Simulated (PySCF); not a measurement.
```xyz
14

F    -0.7633    1.7558   -0.1616
C    -1.6926    0.7440   -0.2928
C    -1.0265   -0.5348   -0.7551
Si    0.3714   -1.0889    0.4333
Si    2.1010    0.4456    0.4642
H    -2.4418    1.1099   -1.0046
H    -2.1536    0.6210    0.6928
H    -1.7991   -1.2986   -0.8362
H    -0.6247   -0.3796   -1.7575
H     0.7421   -2.4318   -0.0395
H    -0.2871   -1.3025    1.7329
H     3.3504   -0.2146    0.8629
H     2.3402    1.0314   -0.8573
H     1.8827    1.5427    1.4069
```

Geometry: GFN2-xTB.

Method: PySCF, PBE0/pcSseg-1, SCF density, gas phase, non-relativistic.

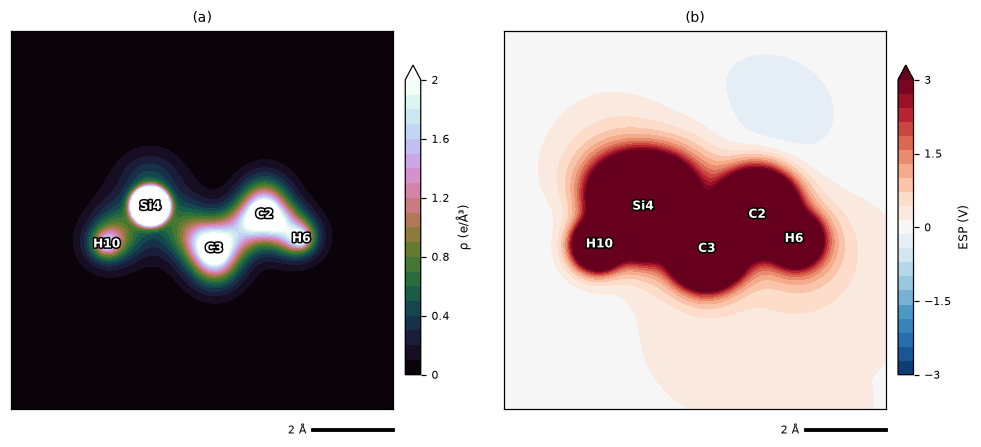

C$_{2}$H$_{9}$FSi$_{2}$. (a) electron density; (b) electrostatic potential on the plane of atoms C3, C2 and H6.

**Describe what can be read from this map.**

The plane passes through C, Si and H nuclei. C–C (1.51 Å): ρ is about 1.7 e/Å³ halfway. C–Si (1.92 Å): ρ at the midpoint is about 0.89 e/Å³. C–H (1.10 Å): the density is about 2 e/Å³ at the midpoint. Si–H (1.47 Å): ρ is about 0.79 e/Å³ halfway. The potential has no marked negative region in this plane.

Timing: the PBE0/pcSseg-1 NMR shielding run behind this (14 atoms in its input) needed 21 s of wall time on one thread of Arm Neoverse V1, with a peak memory of 0.7 GiB. The host was shared, so the time is rough.
